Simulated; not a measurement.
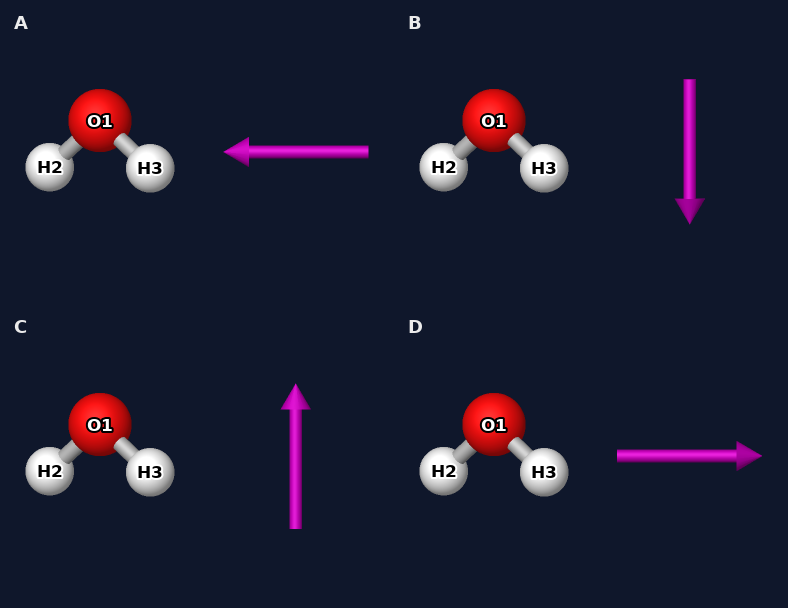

The same molecule four times, each with an arrow. The geometry was computed by an optimisation with PBE0-D4/def2-TZVP. Properties computed with RKS PBE0-D4/def2-TZVP.

Which arrow points along the dipole moment, from the negative to the positive end?

Answer. B. The dipole moment is 2.07 D; it points from the side of O1 to the side of H2, H3 (the outermost atoms at the two ends).

The PBE0-D4/def2-TZVP relaxation behind this (3 atoms in its input) took 0.45 s (wall time) on 8 threads of Arm Neoverse V2. The host was shared with other jobs. The program was a development build.
